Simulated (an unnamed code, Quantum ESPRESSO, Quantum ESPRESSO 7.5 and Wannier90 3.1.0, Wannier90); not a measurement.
## straight Pb chain, spacing 2.90 Å: Wannier functions and conductance

Wanted: localised orbitals and the quantum conductance of this wire: straight Pb chain, spacing 2.90 Å.

Method: plane-wave DFT, PBE, GBRV ultrasoft pseudopotentials (cross-check by the unnamed code with PAW datasets), in Quantum ESPRESSO 7.5 and Wannier90 3.1.0.

## 1. The starting structure

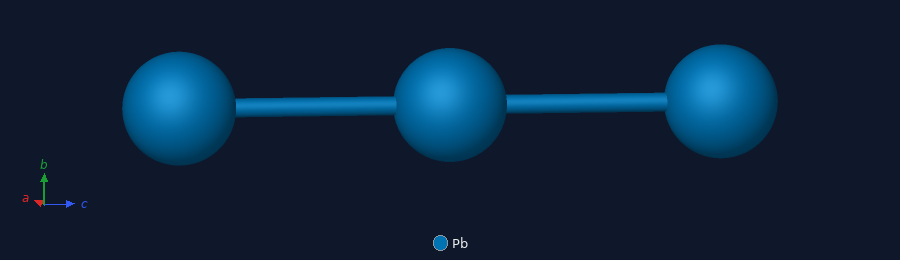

The starting structure, seen from the side, with the c axis across the page (lead blue). 1×1×2 cells are drawn. Some periodic images of atoms are drawn too.

The cell holds 1 atom: 1 Pb. Cell: a = 8.000 Å, b = 8.000 Å, c = 2.900 Å, α = 90.0°, β = 90.0°, γ = 90.0°. Vacuum lies along a and b. The structure's axis is c.

## 2. SCF with pw.x

The input, scf.in:

```
&control
  prefix = 'scf'
  outdir = './out'
  pseudo_dir = './pseudo'
  calculation = 'scf'
  tprnfor = .true.
/
&system
  ibrav = 0
  nat = 1
  ntyp = 1
  ecutwfc = 34
  ecutrho = 170
  occupations = 'smearing'
  smearing = 'mv'
  degauss = 0.005
/
&electrons
  conv_thr = 1e-07
  mixing_beta = 0.4
  electron_maxstep = 120
  mixing_mode = 'local-TF'
/
ATOMIC_SPECIES
  Pb  207.2000  pb_pbe_v1.uspp.F.UPF
CELL_PARAMETERS angstrom
  8.00000000000000 0.00000000000000 0.00000000000000
  0.00000000000000 8.00000000000000 0.00000000000000
  0.00000000000000 0.00000000000000 2.90000000000000
ATOMIC_POSITIONS crystal
  Pb  0.000000000000 0.000000000000 0.000000000000
K_POINTS automatic
  1 1 24 0 0 0
```

On the command line:

```console
$ OMP_NUM_THREADS=1 mpirun -n 4 pw.x -nk 2 -in scf.in > scf.out
```

Log:

```text
Program PWSCF v.7.5 starts
[citation notice left out]

     Parallel version (MPI & OpenMP), running on       4 processor cores
     Number of MPI processes:                 4
     Threads/MPI process:                     1

     MPI processes distributed on     1 nodes
[...]
Current dimensions of program PWSCF are:
     Max number of different atomic species (ntypx) = 10
     Max number of k-points (npk) =  40000
     Max angular momentum in pseudopotentials (lmaxx) =  4
     Message from routine setup:
     using ibrav=0 with symmetry is DISCOURAGED, use correct ibrav instead

     K-points division:     npool     =       2
     R & G space division:  proc/nbgrp/npool/nimage =       2
     Subspace diagonalization in iterative solution of the eigenvalue problem:
     a serial algorithm will be used

     Parallelization info
     --------------------
     sticks:   dense  smooth     PW     G-vecs:    dense   smooth      PW
     Min        1546    1234    374                23441    16768    2775
     Max        1547    1235    375                23442    16769    2776
     Sum        3093    2469    749                46883    33537    5551

     Using Slab Decomposition

     bravais-lattice index     =            0
     lattice parameter (alat)  =      15.1178  a.u.
     unit-cell volume          =    1252.4909 (a.u.)^3
     number of atoms/cell      =            1
     number of atomic types    =            1
     number of electrons       =        14.00
     number of Kohn-Sham states=           11
     kinetic-energy cutoff     =      34.0000  Ry
     charge density cutoff     =     170.0000  Ry
     scf convergence threshold =      1.0E-07
     mixing beta               =       0.4000
     number of iterations used =            8  local-TF  mixing
     Exchange-correlation= SLA  PW   PBE  PBE
                           (   1   4   3   4   0   0   0)

     celldm(1)=  15.117809  celldm(2)=   0.000000  celldm(3)=   0.000000
     celldm(4)=   0.000000  celldm(5)=   0.000000  celldm(6)=   0.000000

     crystal axes: (cart. coord. in units of alat)
               a(1) = (   1.000000   0.000000   0.000000 )
               a(2) = (   0.000000   1.000000   0.000000 )
               a(3) = (   0.000000   0.000000   0.362500 )

     reciprocal axes: (cart. coord. in units 2 pi/alat)
               b(1) = (  1.000000  0.000000  0.000000 )
               b(2) = (  0.000000  1.000000  0.000000 )
               b(3) = (  0.000000  0.000000  2.758621 )

     PseudoPot. # 1 for Pb read from file:
     ./pseudo/pb_pbe_v1.uspp.F.UPF
     Pseudo is Ultrasoft + core correction, Zval = 14.0
     Generated by new atomic code, or converted to UPF format
     Using radial grid of  899 points,  6 beta functions with:
                l(1) =   0
                l(2) =   0
                l(3) =   1
                l(4) =   1
                l(5) =   2
                l(6) =   2
     Q(r) pseudized with  6 coefficients,  rinner =    1.000   1.000   1.000
                                                       1.000   1.000

     atomic species   valence    mass     pseudopotential
     Pb               14.00   207.20000     Pb( 1.00)

     16 Sym. Ops., with inversion, found

   Cartesian axes

     site n.     atom                  positions (alat units)
         1        Pb     tau(   1) = (   0.0000000   0.0000000   0.0000000  )

     number of k points=    13  Marzari-Vanderbilt smearing, width (Ry)=  0.0050
                       cart. coord. in units 2pi/alat
        k(    1) = (   0.0000000   0.0000000   0.0000000), wk =   0.0833333
        k(    2) = (   0.0000000   0.0000000   0.1149425), wk =   0.1666667
        k(    3) = (   0.0000000   0.0000000   0.2298851), wk =   0.1666667
        k(    4) = (   0.0000000   0.0000000   0.3448276), wk =   0.1666667
        k(    5) = (   0.0000000   0.0000000   0.4597701), wk =   0.1666667
        k(    6) = (   0.0000000   0.0000000   0.5747126), wk =   0.1666667
        k(    7) = (   0.0000000   0.0000000   0.6896552), wk =   0.1666667
        k(    8) = (   0.0000000   0.0000000   0.8045977), wk =   0.1666667
        k(    9) = (   0.0000000   0.0000000   0.9195402), wk =   0.1666667
        k(   10) = (   0.0000000   0.0000000   1.0344828), wk =   0.1666667
[...]
k(   13) = (   0.0000000   0.0000000  -1.3793103), wk =   0.0833333

     Dense  grid:    46883 G-vectors     FFT dimensions: (  64,  64,  24)

     Smooth grid:    33537 G-vectors     FFT dimensions: (  60,  60,  24)

     Estimated max dynamical RAM per process >      51.14 MB

     Estimated total dynamical RAM >     193.10 MB

     Check: negative core charge=   -0.000002

     Initial potential from superposition of free atoms

     starting charge      13.9976, renormalised to      14.0000

     negative rho (up, down):  1.558E-02 0.000E+00
     Starting wfcs are    9 randomized atomic wfcs +    2 random wfcs

     total cpu time spent up to now is        1.4 secs

     per-process dynamical memory:    20.7 Mb

     Self-consistent Calculation

     iteration #  1     ecut=    34.00 Ry     beta= 0.40
     Davidson diagonalization with overlap
     ethr =  1.00E-02,  avg # of iterations =  7.6

     Threshold (ethr) on eigenvalues was too large:
     Diagonalizing with lowered threshold

     Davidson diagonalization with overlap
     ethr =  6.53E-05,  avg # of iterations =  4.9

     negative rho (up, down):  1.552E-02 0.000E+00

     total cpu time spent up to now is        2.9 secs

     total energy              =    -164.06411001 Ry
     estimated scf accuracy    <       0.01017781 Ry

     iteration #  2     ecut=    34.00 Ry     beta= 0.40
[...]
negative rho (up, down):  1.593E-02 0.000E+00

[...]
total energy              =    -164.06116195 Ry
     estimated scf accuracy    <       0.00615034 Ry

     iteration #  3     ecut=    34.00 Ry     beta= 0.40
[...]
negative rho (up, down):  1.595E-02 0.000E+00

[...]
total energy              =    -164.06175218 Ry
     estimated scf accuracy    <       0.00057829 Ry

     iteration #  4     ecut=    34.00 Ry     beta= 0.40
[...]
negative rho (up, down):  1.610E-02 0.000E+00

[...]
total energy              =    -164.06179892 Ry
     estimated scf accuracy    <       0.00013935 Ry

     iteration #  5     ecut=    34.00 Ry     beta= 0.40
[...]
negative rho (up, down):  1.643E-02 0.000E+00

[...]
total energy              =    -164.06184067 Ry
     estimated scf accuracy    <       0.00002247 Ry

     iteration #  6     ecut=    34.00 Ry     beta= 0.40
[...]
negative rho (up, down):  1.656E-02 0.000E+00

[...]
total energy              =    -164.06184791 Ry
     estimated scf accuracy    <       0.00000101 Ry

     iteration #  7     ecut=    34.00 Ry     beta= 0.40
[...]
negative rho (up, down):  1.665E-02 0.000E+00

[...]
total energy              =    -164.06184952 Ry
     estimated scf accuracy    <       0.00000022 Ry

     iteration #  8     ecut=    34.00 Ry     beta= 0.40
[...]
negative rho (up, down):  1.667E-02 0.000E+00

[...]
End of self-consistent calculation

          k = 0.0000 0.0000 0.0000 (  4167 PWs)   bands (ev):

   -19.0840 -18.4723 -18.4719 -18.1907 -18.1907 -11.0877  -2.2859  -2.2859
     1.0467   2.4856   3.8351

          k = 0.0000 0.0000 0.1149 (  4159 PWs)   bands (ev):

   -19.0646 -18.4714 -18.4709 -18.1988 -18.1988 -11.0577  -2.2482  -2.2482
     1.0769   2.5159   3.8645

          k = 0.0000 0.0000 0.2299 (  4139 PWs)   bands (ev):

   -19.0078 -18.4686 -18.4682 -18.2224 -18.2224 -10.9671  -2.1357  -2.1357
     1.1675   2.6068   3.9534

          k = 0.0000 0.0000 0.3448 (  4178 PWs)   bands (ev):

   -18.9173 -18.4643 -18.4639 -18.2598 -18.2598 -10.8141  -1.9507  -1.9507
     1.3183   2.7583   4.0988

          k = 0.0000 0.0000 0.4598 (  4178 PWs)   bands (ev):

   -18.7988 -18.4587 -18.4582 -18.3079 -18.3079 -10.5962  -1.6970  -1.6970
     1.5285   2.9705   4.3042

          k = 0.0000 0.0000 0.5747 (  4190 PWs)   bands (ev):

   -18.6605 -18.4521 -18.4517 -18.3632 -18.3632 -10.3101  -1.3797  -1.3797
     1.7927   3.1998   3.2433

[...]
the Fermi energy is    -1.6652 ev

!    total energy              =    -164.06184960 Ry
     estimated scf accuracy    <       0.00000004 Ry
     smearing contrib. (-TS)   =      -0.00012254 Ry
     internal energy E=F+TS    =    -164.06172706 Ry

     The total energy is F=E-TS. E is the sum of the following terms:
     one-electron contribution =    -151.09291494 Ry
     hartree contribution      =      79.76693733 Ry
     xc contribution           =     -63.28438116 Ry
     ewald contribution        =     -29.45136829 Ry

     convergence has been achieved in   8 iterations

     negative rho (up, down):  1.667E-02 0.000E+00

     Forces acting on atoms (cartesian axes, Ry/au):

     atom    1 type  1   force =     0.00000000    0.00000000    0.00000000

     Total force =     0.000000     Total SCF correction =     0.000000

[...]
=------------------------------------------------------------------------------=
   JOB DONE.
=------------------------------------------------------------------------------=
```

It took 10 s on 4 MPI ranks of Intel Xeon at 2.70GHz, shared host; peak memory 0.37 GiB; 38 s of CPU time.

This step gave:

```
free energy  : -2232.1752 eV
Fermi energy : -1.665 eV
```

The program's own clock; routines nest. Time by routine:

| routine | wall time (s) | calls |
| --- | --- | --- |
| PWSCF | 8.99 | 1 |
| electrons | 7.44 | 1 |
| c_bands | 3.89 | 9 |
| cegterg | 3.4 | 63 |
| h_psi | 2.89 | 347 |
| fftw | 2.69 | 4601 |
| vloc_psi | 2.67 | 347 |
| mix_rho | 1.46 | 9 |
| sum_band | 1.24 | 9 |
| init_run | 1.14 | 1 |
| ffts | 0.96 | 713 |
| newd | 0.67 | 9 |
| hinit0 | 0.43 | 1 |
| fft | 0.43 | 127 |

The run needed 8 iterations to bring the estimated error under 1e-07 Ry.

## 3. Full uniform mesh without symmetry, with diagonalization = david

A first try, with the settings that serve most slabs.

The input, nscf.try.in:

```
&control
  prefix = 'nscf'
  outdir = './out'
  pseudo_dir = './pseudo'
  calculation = 'nscf'
/
&system
  ibrav = 0
  nat = 1
  ntyp = 1
  ecutwfc = 34
  ecutrho = 170
  occupations = 'smearing'
  smearing = 'mv'
  degauss = 0.005
  nosym = .true.
  noinv = .true.
  nbnd = 17
/
&electrons
  conv_thr = 1e-09
  mixing_beta = 0.4
  electron_maxstep = 120
  mixing_mode = 'local-TF'
  diago_full_acc = .true.
/
ATOMIC_SPECIES
  Pb  207.2000  pb_pbe_v1.uspp.F.UPF
CELL_PARAMETERS angstrom
  8.00000000000000 0.00000000000000 0.00000000000000
  0.00000000000000 8.00000000000000 0.00000000000000
  0.00000000000000 0.00000000000000 2.90000000000000
ATOMIC_POSITIONS crystal
  Pb  0.000000000000 0.000000000000 0.000000000000
K_POINTS crystal
12
  0.0000000000 0.0000000000 0.0000000000 0.0833333333
  0.0000000000 0.0000000000 0.0833333333 0.0833333333
  0.0000000000 0.0000000000 0.1666666667 0.0833333333
  0.0000000000 0.0000000000 0.2500000000 0.0833333333
  0.0000000000 0.0000000000 0.3333333333 0.0833333333
  0.0000000000 0.0000000000 0.4166666667 0.0833333333
  0.0000000000 0.0000000000 0.5000000000 0.0833333333
  0.0000000000 0.0000000000 0.5833333333 0.0833333333
  0.0000000000 0.0000000000 0.6666666667 0.0833333333
  0.0000000000 0.0000000000 0.7500000000 0.0833333333
  0.0000000000 0.0000000000 0.8333333333 0.0833333333
  0.0000000000 0.0000000000 0.9166666667 0.0833333333
```

On the command line:

```console
$ cp -r out/scf.save out/nscf.save
$ cp out/scf.xml out/nscf.xml
$ OMP_NUM_THREADS=1 mpirun -n 4 pw.x -nk 1 -in nscf.try.in > nscf.try.out
```

Log:

```text
[banner, memory and clock lines left out]
Program PWSCF v.7.5 starts

          URL

     Atomic positions and unit cell read from directory:
     ./out/nscf.save/

     bravais-lattice index     =            0
     lattice parameter (alat)  =      15.1178  a.u.
     unit-cell volume          =    1252.4909 (a.u.)^3
     number of atoms/cell      =            1
     number of atomic types    =            1
     number of electrons       =        14.00
     number of Kohn-Sham states=           17
     kinetic-energy cutoff     =      34.0000  Ry
     charge density cutoff     =     170.0000  Ry
     Exchange-correlation= SLA  PW   PBE  PBE
                           (   1   4   3   4   0   0   0)

     celldm(1)=  15.117809  celldm(2)=   0.000000  celldm(3)=   0.000000
     celldm(4)=   0.000000  celldm(5)=   0.000000  celldm(6)=   0.000000

     crystal axes: (cart. coord. in units of alat)
               a(1) = (   1.000000   0.000000   0.000000 )
               a(2) = (   0.000000   1.000000   0.000000 )
               a(3) = (   0.000000   0.000000   0.362500 )

     reciprocal axes: (cart. coord. in units 2 pi/alat)
               b(1) = (  1.000000  0.000000  0.000000 )
               b(2) = (  0.000000  1.000000  0.000000 )
               b(3) = (  0.000000  0.000000  2.758621 )

     PseudoPot. # 1 for Pb read from file:
     ./pseudo/pb_pbe_v1.uspp.F.UPF
     Pseudo is Ultrasoft + core correction, Zval = 14.0
     Generated by new atomic code, or converted to UPF format
     Using radial grid of  899 points,  6 beta functions with:
                l(1) =   0
                l(2) =   0
                l(3) =   1
                l(4) =   1
                l(5) =   2
                l(6) =   2
     Q(r) pseudized with  6 coefficients,  rinner =    1.000   1.000   1.000
                                                       1.000   1.000

     atomic species   valence    mass     pseudopotential
     Pb               14.00   207.20000     Pb( 1.00)

     No symmetry found

   Cartesian axes

     site n.     atom                  positions (alat units)
         1        Pb     tau(   1) = (   0.0000000   0.0000000   0.0000000  )

     number of k points=    12  Marzari-Vanderbilt smearing, width (Ry)=  0.0050
                       cart. coord. in units 2pi/alat
        k(    1) = (   0.0000000   0.0000000   0.0000000), wk =   0.1666667
        k(    2) = (   0.0000000   0.0000000   0.2298851), wk =   0.1666667
        k(    3) = (   0.0000000   0.0000000   0.4597701), wk =   0.1666667
        k(    4) = (   0.0000000   0.0000000   0.6896552), wk =   0.1666667
        k(    5) = (   0.0000000   0.0000000   0.9195402), wk =   0.1666667
        k(    6) = (   0.0000000   0.0000000   1.1494253), wk =   0.1666667
        k(    7) = (   0.0000000   0.0000000   1.3793103), wk =   0.1666667
        k(    8) = (   0.0000000   0.0000000   1.6091954), wk =   0.1666667
        k(    9) = (   0.0000000   0.0000000   1.8390805), wk =   0.1666667
        k(   10) = (   0.0000000   0.0000000   2.0689655), wk =   0.1666667
        k(   11) = (   0.0000000   0.0000000   2.2988506), wk =   0.1666667
        k(   12) = (   0.0000000   0.0000000   2.5287356), wk =   0.1666667

     Dense  grid:    46883 G-vectors     FFT dimensions: (  64,  64,  24)

     Smooth grid:    33537 G-vectors     FFT dimensions: (  60,  60,  24)

     Check: negative core charge=   -0.000002

     The potential is recalculated from file :
     ./out/nscf.save/charge-density

     negative rho (up, down):  1.667E-02 0.000E+00
     Starting wfcs are    9 randomized atomic wfcs +    8 random wfcs

     Band Structure Calculation
     Davidson diagonalization with overlap
     c_bands:  2 eigenvalues not converged

 %%%%%%%%%%%%%%%%%%%%%%%%%%%%%%%%%%%%%%%%%%%%%%%%%%%%%%%%%%%%%%%%%%%%%%%%%%%%%%
     Error in routine c_bands (1):
     too many bands are not converged
 %%%%%%%%%%%%%%%%%%%%%%%%%%%%%%%%%%%%%%%%%%%%%%%%%%%%%%%%%%%%%%%%%%%%%%%%%%%%%%

     stopping ...
[the rest left out]
```

Wall time 11 s (4 MPI ranks); peak memory 0.21 GiB.

This try failed: “c_bands (1): too many bands are not converged”.

The message: “c_bands (1): too many bands are not converged”. The eigensolver gave up on the fixed potential; another solver (cg) or fewer empty bands usually gets past it.

## 4. Full uniform mesh without symmetry

The cure tried: the slower conjugate-gradient solver, band by band.

Wannier90 needs the states on a whole uniform mesh, listed point by point, without symmetry.

nscf.in is the input of step 3 with these lines changed:

```diff
@@ -25,2 +25,3 @@
   diago_full_acc = .true.
+  diagonalization = 'cg'
 /
```

On the command line:

```console
$ cp -r out/scf.save out/nscf.save
$ cp out/scf.xml out/nscf.xml
$ OMP_NUM_THREADS=1 mpirun -n 4 pw.x -nk 1 -in nscf.in > nscf.out
```

Log:

```text
[banner, memory and clock lines left out]
Program PWSCF v.7.5 starts
[citation notice left out]

[...]
bravais-lattice index     =            0
     lattice parameter (alat)  =      15.1178  a.u.
     unit-cell volume          =    1252.4909 (a.u.)^3
     number of atoms/cell      =            1
     number of atomic types    =            1
     number of electrons       =        14.00
     number of Kohn-Sham states=           17
     kinetic-energy cutoff     =      34.0000  Ry
     charge density cutoff     =     170.0000  Ry
     Exchange-correlation= SLA  PW   PBE  PBE
                           (   1   4   3   4   0   0   0)

[...]
PseudoPot. # 1 for Pb read from file:
     ./pseudo/pb_pbe_v1.uspp.F.UPF
     Pseudo is Ultrasoft + core correction, Zval = 14.0
     Generated by new atomic code, or converted to UPF format
     Using radial grid of  899 points,  6 beta functions with:
                l(1) =   0
                l(2) =   0
                l(3) =   1
                l(4) =   1
                l(5) =   2
                l(6) =   2
     Q(r) pseudized with  6 coefficients,  rinner =    1.000   1.000   1.000
                                                       1.000   1.000

     atomic species   valence    mass     pseudopotential
     Pb               14.00   207.20000     Pb( 1.00)

     No symmetry found

[...]
number of k points=    12  Marzari-Vanderbilt smearing, width (Ry)=  0.0050
[...]
Dense  grid:    46883 G-vectors     FFT dimensions: (  64,  64,  24)

     Smooth grid:    33537 G-vectors     FFT dimensions: (  60,  60,  24)

     Check: negative core charge=   -0.000002

     The potential is recalculated from file :
     ./out/nscf.save/charge-density

     negative rho (up, down):  1.667E-02 0.000E+00
     Starting wfcs are    9 randomized atomic wfcs +    8 random wfcs

     Band Structure Calculation
     CG style diagonalization

     ethr =  7.14E-12,  avg # of iterations = 46.0

     End of band structure calculation

          k = 0.0000 0.0000 0.0000 (  4167 PWs)   bands (ev):

   -19.0831 -18.4709 -18.4705 -18.1896 -18.1896 -11.0872  -2.2855  -2.2855
     1.0483   2.4868   3.8357   4.0223   4.0223   4.4432   6.5222   6.9005
     6.9005

          k = 0.0000 0.0000 0.2299 (  4139 PWs)   bands (ev):

   -19.0069 -18.4672 -18.4669 -18.2213 -18.2213 -10.9666  -2.1352  -2.1352
     1.1691   2.6080   3.9530   4.1494   4.1494   4.5618   6.5168   7.0310
     7.0310

[...]
the Fermi energy is    -1.6642 ev
     (compare with:    -1.6652 eV, computed in scf)

[...]
```

Wall time 12 s (4 MPI ranks); peak memory 0.21 GiB.

Numbers from this step:

* Fermi energy: -1.664 eV

The program's own clock; routines nest. Time by routine:

| routine | wall time (s) | calls |
| --- | --- | --- |
| PWSCF | 10.99 | 1 |
| electrons | 9.94 | 1 |
| c_bands | 9.94 | 1 |
| ccgdiagg | 9.16 | 52 |
| h_psi | 7.93 | 8491 |
| hs_1psi | 7.47 | 8439 |
| vloc_psi | 6.92 | 8491 |
| fftw | 6.38 | 18646 |
| calbec | 0.84 | 16930 |
| init_run | 0.83 | 1 |
| wfcrot | 0.76 | 52 |
| h_psi:calbec | 0.61 | 8491 |
| s_1psi | 0.45 | 8439 |
| hinit0 | 0.38 | 1 |

(Part 1 of 5 ends here.)

[Logs are printed without paths, hosts, clocks, repeated set-up lines and the standing remarks that a program may print on its own settings, such as how far it seeks lower states.]

[Hosts, paths, dates, database ids (printed as entryN), source tags and the programs' standing remarks are cut or masked in the printed files.]

[Maps of the electrostatic potential energy from the unnamed code leave out the sawtooth potential of an applied field or a dipole correction, so their vacuum need not be flat; planar profiles and work functions include it.]
